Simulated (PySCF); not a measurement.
# CH$_{7}$N$_{2}$Si (SMILES [CH2][SiH](N)N) (doublet): what the fields show

```yaml
atoms:
  - { symbol: C, position_ang: [-1.4502, -0.9067, -0.1358] }
  - { symbol: Si, position_ang: [0.2027, -0.1120, -0.3564] }
  - { symbol: N, position_ang: [1.0967, -0.4448, 1.0947] }
  - { symbol: N, position_ang: [-0.0557, 1.5761, -0.6203] }
  - { symbol: H, position_ang: [-1.5962, -1.8008, 0.4424] }
  - { symbol: H, position_ang: [-2.3135, -0.5728, -0.6810] }
  - { symbol: H, position_ang: [0.8951, -0.5432, -1.5868] }
  - { symbol: H, position_ang: [1.1390, -1.3957, 1.4228] }
  - { symbol: H, position_ang: [2.0011, -0.0150, 1.2080] }
  - { symbol: H, position_ang: [-0.6539, 2.0651, 0.0258] }
  - { symbol: H, position_ang: [0.7402, 2.1523, -0.8393] }
```

Geometry: GFN2-xTB.

Theory: UKS B3LYP, pcH-1 on C H N Si, non-relativistic, mean-field spin-orbit, GIAO (PySCF 2.14.0, density-fitted response routines).

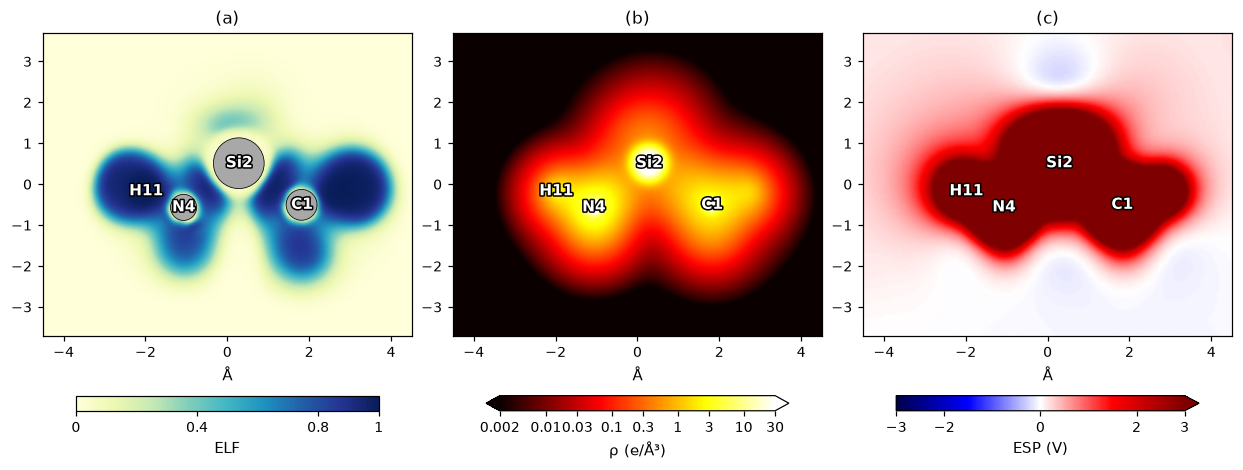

Figure 1. (a) electron localisation function; (b) total electron density; (c) electrostatic potential on the plane of atoms Si2, N4 and H11. Grey discs cover the atomic cores in the ELF map.

Q: What does the map show?

A:
- The section cuts through C, Si, N and H sites.
- Si–N (1.73 Å): ρ is about 1.1 e/Å³ halfway; the ELF peaks at about 0.90 between the atoms: a shared but strongly polarised pair.
- C–Si (1.85 Å): ρ at the midpoint is about 0.99 e/Å³; the ELF peaks at about 0.95 between the atoms (a shared electron pair).
- N–H (1.01 Å): ρ is about 2.8 e/Å³ halfway; the ELF climbs to about 1 towards the hydrogen, as it does in any bond to H: a covalent bond by its length.
- The potential has no marked negative region in this plane.

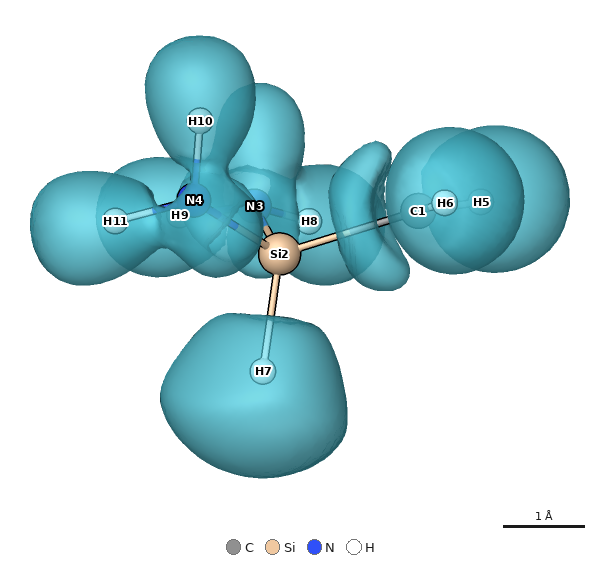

Figure 2. Isosurface of the electron localisation function at 0.8 (cyan), seen from one side. Core shells and regions of very low density are left out.

Q: Where are the electrons localised?

A: The ELF exceeds this value in one region between bonded C–Si atoms (shared pairs), three regions around hydrogen nuclei and two joined regions spread over several atoms (H, N), in which their bonds and any lone pairs are merged.

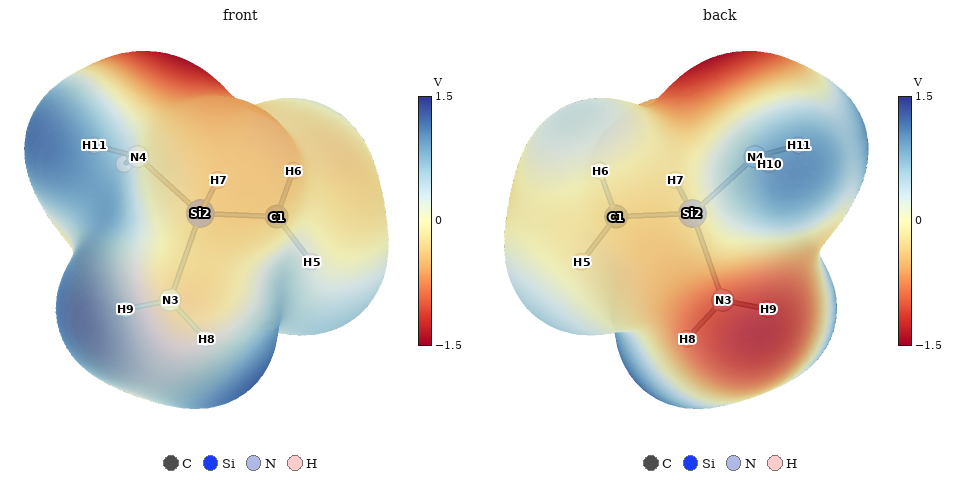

Figure 3. The molecular electrostatic potential painted on the density surface at 0.001 e/bohr³, seen from the front and from behind; the colour scale runs from red (negative) to blue (positive).

Q: Describe the electrostatic potential map.

A: The most negative region (about −1.4 V) lies over N4, the most positive (about +1.3 V) over H8, H9 and H11. N4 is a likely acceptor of a hydrogen bond.

Cost: the PySCF run behind this (11 atoms in its input) took 20 s of wall time on one thread of Arm Neoverse V1, with a peak memory of 0.74 GiB. The host was shared with other jobs, which can slow a run.
